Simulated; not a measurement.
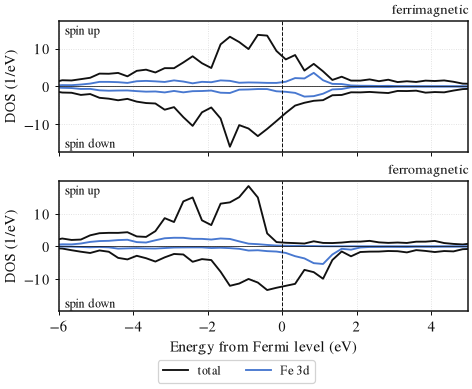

Spin-resolved densities of states of Fe$_{2}$Pd$_{3}$Pt$_{2}$O$_{3}$ (interface cell), 10 atoms in the cell, in two magnetic states on the same cell (spin down negative; each from its own Fermi level). Level of theory: DFT with PBEsol, PAW plane waves, spin-polarised, 6×5×1 k mesh, 420 eV cutoff.

How does the magnetic order change the electronic structure?

Ferrimagnetic: net moment 1.5 μB, local moments 12.7 μB in all, metal; ferromagnetic: net moment 13.1 μB, local moments 13.8 μB in all, metal.

Which of these states is lowest in energy?

The ferromagnetic one; the ferrimagnetic state lies 28 meV an atom higher. Other orders weren't compared here.

The atoms aren't at rest in this cell (largest force 1.6 eV/Å), so the relaxed material can differ. Spin-orbit coupling is left out, which matters for Pt.

Of two timed runs behind this (inputs of 10 atoms), the shorter needed 65 s of wall time and the longer 68 s, on 2 threads of Arm Neoverse V2. The hosts were shared, so the times are rough. The program was a development build.
